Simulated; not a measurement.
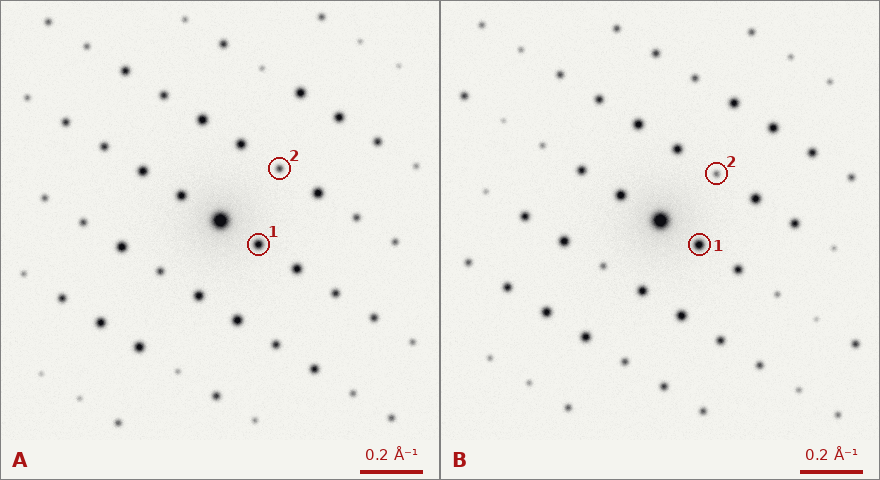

Kinematic electron diffraction patterns (200 kV, B = 0.5 Å², same scale) along [101] of the run's own cell, for the start and the end of one relaxation of Si2Br with DFT PBE, scalar-relativistic, plane waves, PAW. k mesh 6×6×8. The start is a generated model structure, and the relaxation ends in the nearest stationary point of its symmetry, not necessarily the ground state. Spot 1 is 0 -1 0 and spot 2 is 1 -1 -1 in both.

Start structure:

```
Si Br
1.0
     7.70338    0.00000    0.00000
    -3.85169    6.67132    0.00000
     0.00000    0.00000    5.47598
Si Br
6 3
Direct
  0.13945 0.19249 0.29859
  0.80751 0.94695 0.63192
  0.05305 0.86055 0.96525
  0.19249 0.13945 0.70141
  0.94695 0.80751 0.36808
  0.86055 0.05305 0.03475
  0.57760 0.00000 0.33333
  0.00000 0.57760 0.66667
  0.42240 0.42240 0.00000
```

Q: Which pattern belongs to the start structure, and which to the relaxed one?

A: B is the start: its cell gives d(1) = 6.671 Å, d(2) = 4.233 Å and an angle of 71.5°. A is the relaxed structure, with d(1) = 6.773 Å (+1.5 %), d(2) = 3.929 Å (-7.2 %) and 73.1°.

Q: Name reflections whose intensity changes strongly on relaxation.

A: 0 4 0 goes from 0.44 to 26 % of the strongest spot; 0 3 0 goes from 2.6 to 30 % of the strongest spot; 2 0 -2 goes from 13 to 1.2 % of the strongest spot.

Q: Summarise the relaxation behind the change.

A: The volume changed by -9.2 % to 28.38 Å³ an atom; with the mean shift removed, the atoms moved by up to 0.36 Å relative to the cell; the space group stayed P3_121 (No. 152); the free energy fell by 27 meV an atom. Relaxed cell: a = 7.820 Å, b = 7.820 Å, c = 4.823 Å, α = 90.00°, β = 90.00°, γ = 120.00°.

The PBE cell relaxation behind this (9 atoms in its input) needed 6.9 min of wall time on one thread of Intel Xeon Platinum 8488C (Sapphire Rapids), with a peak memory of 0.66 GiB. Launch command: `dft run input.yaml --threads 1 --pin off --max-ram 2560MiB --backend cpu --events-out ev --progress --plain --runs-dir out`. The host was shared with other jobs. The program was a development build.
